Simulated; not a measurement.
**Rb: single-point calculation**

The run: single-point calculation of Rb (Pm-3m, 1 atom in the cell). Method and program: DFT, LDA, all-electron LAPW, no spin polarisation.

Figures and captions count atoms from 1; the log counts them from 0 in places.

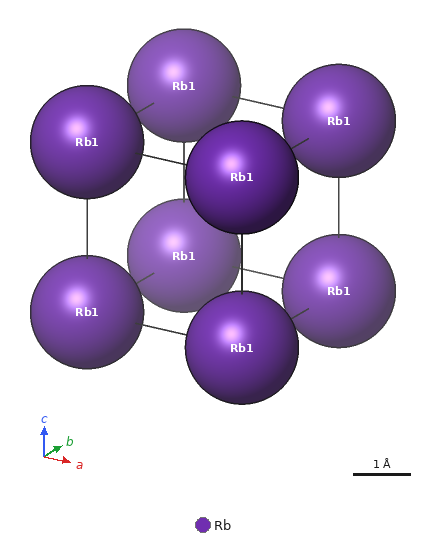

*The structure as given in the input (spheres-only view of the cell of the calculation, seen at an oblique angle; atoms are numbered from 1 in the order of the input). An atom can appear more than once, as a periodic image.*

**Input**
```yaml
crystal:
  lattice:
    - [3.2231636923, 0.0, 0.0]
    - [0.0, 3.2231636923, 0.0]
    - [0.0, 0.0, 3.2231636923]
  atoms:
    - { symbol: Rb, position: [0.0, 0.0, 0.0] }
kpoints:
  mp_grid: { grid: [10, 10, 10] }
  band_path:
    path:
      - [0.0, 0.0, 0.0]
      - [0.0, 0.5, 0.0]
      - [0.5, 0.5, 0.0]
      - [0.0, 0.0, 0.0]
      - [0.5, 0.5, 0.5]
      - [0.0, 0.5, 0.0]
      - [0.5, 0.5, 0.5]
      - [0.5, 0.5, 0.0]
    npoints: 8
scf:
  occupations: { method: fermi_dirac, width: 0.05 }
  n_extra_bands: 1
  lower_state_search: standard
  mixing: { algorithm: anderson, beta: 0.9, ndim: 8 }
hamiltonian:
  xc: lda
  pseudopotentials: { kind: all_electron, lapw: { basis_error: 0.001 } }
output:
  forces: true
  stress: true
  eigenvalues: true
  populations: true
```

Run as:
```bash
dft run input.yaml --threads 1 --pin off --max-ram 2048MiB --backend cpu --events-out ev --progress --plain --runs-dir out
```

**Output**
```
Rb: projections on atomic orbitals take those of the free atom 1s2 2s2 2p6 3s2 3p6 3d10 4s2 4p6 5s1, of charge +0.00 (hamiltonian.pseudopotentials.projection_atoms)
LAPW: plane waves up to 6.053 Å⁻¹, error target 1.0e-3 eV per atom; small_component_spin mean_spin; Rb in spheres of 1.612 Å, 25 of its electrons in bands, Dirac shells [] (how accurate: hamiltonian.pseudopotentials.lapw.basis_error, Limitations)
scf.n_extra_bands = 1 over 13 filled bands (N_el = 25.0): the run solves 14 bands
Engine: dft, aarch64-unknown-linux-gnu
Pseudopotentials: kind: all_electron
Pseudopotential: Rb, LAPW, valence charge 25, lapw/all_electron/scalar/gaussian/Rb, Koelling and Harmon's equation, gaussian nucleus
Functional definition: SPW92
  exchange = slater_x
  correlation = pw_c
Crystal: 1 atoms, lattice volume = 33.485 Å³
Basis set: ecut = 139.58398485185114 eV, 123 PW (Γ), exchange–correlation at level 2
Bands: 14, of which v1, the nominal top of the filled ones, is band 13 counted from 1 (12 counted from 0)
Symmetry: 48 space group operations
Space group: Pm-3m (ITA 221), of the structure as read, at distance tolerance 3.2e-5 Å
k-points: 56 of 1000
Non-local potential: Rb, projectors of the file, none
Initial density: superposition of atomic densities (chi_scale 0.1, normalization cell)
Initial wavefunctions: plane waves of lowest kinetic energy (no species holds an atomic orbital)
Functional: x = slater, c = lda
iter 1 solved again at ethr=2.14e-4 eV; its pass at ethr=1.00e-1 eV (dr2=5.34e-2 eV) is discarded
SCF iter   1: F=—  HF=-81025.238940 eV  |F-HF|=—  |Δ(HF+E_count)|=         —  Δρ=8.70e-3  dr2=5.36e-2  ethr=2.14e-4  ⟨swp⟩=2.9  Hψ=4842  notcnv=0
preconditioner: auto → LDOS  [metal: Δε(μ)=0.070 eV  Ē_g=12.899 eV  σ=0.050 eV  W_gap=0.33  n_scr=6 (ndim 8)  ℏωp=17.0 eV  f_vac=0.057  D(μ)=1.52/eV (n_scr^D=18)  β=0.9 kept]
SCF iter   2: F=—  HF=-81025.187914 eV  |F-HF|=—  |Δ(HF+E_count)|=   5.10e-2  Δρ=5.39e-3  dr2=1.14e-2  ethr=2.14e-4  ⟨swp⟩=2.8  Hψ=2619  notcnv=0  κ⁻¹=1.0e0(r=1)
SCF iter   3: F=—  HF=-81025.194030 eV  |F-HF|=—  |Δ(HF+E_count)|=   6.12e-3  Δρ=3.05e-3  dr2=3.93e-3  ethr=4.54e-5  ⟨swp⟩=2.6  Hψ=2527  notcnv=0  κ⁻¹=2.6e-1(r=2)
SCF iter   4: F=—  HF=-81025.194423 eV  |F-HF|=—  |Δ(HF+E_count)|=   3.92e-4  Δρ=1.48e-3  dr2=7.04e-4  ethr=1.57e-5  ⟨swp⟩=2.0  Hψ=2489  notcnv=0  κ⁻¹=2.5e-2(r=3)
SCF iter   5: F=—  HF=-81025.194866 eV  |F-HF|=—  |Δ(HF+E_count)|=   4.43e-4  Δρ=5.87e-4  dr2=8.54e-5  ethr=2.81e-6  ⟨swp⟩=2.8  Hψ=2540  notcnv=0  κ⁻¹=1.7e-3(r=4)
iter 6 solved again at ethr=1.11e-8 eV; its pass at ethr=3.42e-7 eV (dr2=2.77e-6 eV) is discarded
SCF iter   6: F=—  HF=-81025.194991 eV  |F-HF|=—  |Δ(HF+E_count)|=   1.26e-4  Δρ=1.29e-4  dr2=2.78e-6  ethr=1.11e-8  ⟨swp⟩=2.0  Hψ=4261  notcnv=0  κ⁻¹=3.8e-5(r=5)
SCF iter   7: F=-81025.194999 eV  HF=-81025.194999 eV  |F-HF|=1.39e-7  |Δ(HF+E_count)|=   7.90e-6  Δρ=1.65e-5  dr2=3.51e-8  ethr=1.11e-8  ⟨swp⟩=2.8  Hψ=2529  notcnv=0
SCF 1 converged in 7 iterations: F = -81025.194999 eV  dr2 = 3.51e-8
NSCF: frozen V_eff on 57 k-points
SCF converged after 7 iterations
Stability not checked: this state was not tested for a lower state beside it, because the mixer in use, unlike msr1, does not test its closes by its own steps (another_mixer; see scf.mixing.algorithm and scf.lower_state_search)
Free energy (F): -81025.194999 eV
Harris-Foulkes:  -81025.194999 eV  (|F-HF|=1.39e-7)
Internal energy: -81025.182444 eV  (E = F + TS)
E sigma→0 (E₀):  -81025.188722 eV
Entropy (-TS):   -0.012555 eV (-12.555 meV/atom)
Fermi energy:    10.077203 eV
--- Per-component energies (eV) ---
  E_band       = -2226.754036
  E_kinetic    = 83281.352319
  E_xc         = -2648.294728
  E_electrostatic = -161658.240035  (all electrons and nuclei)
  E_smearing   = -0.012555  (= −TS)
  E_closure    = 0.000000  (closes the sum)
  E_atoms      = -81025.091960  (free atoms, spherical and without spin; not in F)
  Σ components = -81025.194999   (vs F -81025.194999, Δ=0.00e0)
  Basis errors (estimates in eV, not in F): energy 4.0e-4 per atom: plane waves 3.6e-4 (2.0e-4 summed), levels above the bands 1.1e-11, relativity 2.4e-9, radial functions 4.3e-5, core shells 4.6e-7; eigenvalues (radial functions only) 1.3e-6; not estimated: angular momenta, meshes, grids; target (lapw.basis_error) 1.0e-3; muffin-tin radii Rb 1.612 Å
--- Forces (eV/Å), atoms counted from 1 ---
  atom   1  Rb    -0.00000000     0.00000000     0.00000000
  max |Σ_I F_I| component: 1.68e-31 eV/Å
--- Stress (GPa, compression-positive) ---
        8.929887       0.000000       0.000000
        0.000000       8.929887       0.000000
        0.000000       0.000000       8.929887
  P = ⅓ Tr σ = 8.9299 GPa (89.299 kbar)
--- Band table (eV; the first three rows and the last of 56) ---
  k-point 0: bands = ["-211.3219", "-211.3219", "-211.3219", "-91.0936", "-91.0936", "-91.0900", "-91.0900", "-91.0900", "-19.4053", "-2.4045", "-2.4045", "-2.4045", "7.3107", "11.7052"]
  k-point 1: bands = ["-211.3219", "-211.3219", "-211.3219", "-91.0936", "-91.0936", "-91.0900", "-91.0900", "-91.0900", "-19.3805", "-2.6576", "-2.3836", "-2.3836", "7.5814", "11.7940"]
  k-point 2: bands = ["-211.3219", "-211.3219", "-211.3219", "-91.0936", "-91.0935", "-91.0900", "-91.0900", "-91.0900", "-19.3146", "-3.2599", "-2.3281", "-2.3281", "8.2509", "12.0440"]
  k-point 55: bands = ["-211.3219", "-211.3219", "-211.3219", "-91.0934", "-91.0934", "-91.0901", "-91.0901", "-91.0901", "-18.6372", "-3.7928", "-3.7928", "-3.7928", "10.8803", "10.8803"]
--- Löwdin populations: 1 site ---
  site symbol       q [e]
     0     Rb     36.5680
  spilling = 0.011675 (of n_electrons = 37.000000)
```

**File populations.tsv**
```
# site	symbol	l	j	q
# orbitals = lowdin
# n_electrons = 37.000000
# spilling = 0.011675
# projection_atom_Rb: 1s2 2s2 2p6 3s2 3p6 3d10 4s2 4p6 5s1
0	Rb	0_1S	-	1.999995
0	Rb	0_2S	-	1.999834
0	Rb	0_3S	-	1.996805
0	Rb	0_4S	-	1.936203
0	Rb	0_5S	-	0.672859
0	Rb	1_2P	-	5.999997
0	Rb	1_3P	-	5.999900
0	Rb	1_4P	-	5.962461
0	Rb	2_3D	-	9.999959
```

**Key numbers**

| quantity | value |
| --- | --- |
| outcome | converged |
| space group (tolerance 0.01 Å) | Pm-3m (221) |
| electrons in bands (core shells apart) | 25 |
| free energy | −81025.1950 eV |
| Fermi energy | 10.077 eV |
| pressure | 8.93 GPa |
| largest force (length of the vector) | under 0.001 eV/Å |
| hardware | 1 thread of Arm Neoverse V1, 112 GiB of memory available, shared host |
| wall time | 6 s |
| peak memory | 0.22 GiB |

**Remarks**

Settings chosen away from the usual ones: scf.n_extra_bands = 1, scf.lower_state_search = "standard", scf.mixing.algorithm = "anderson", scf.mixing.beta = 0.9, scf.mixing.ndim = 8. The cell is under a pressure of 8.9 GPa at this level, so it is not at its equilibrium volume.
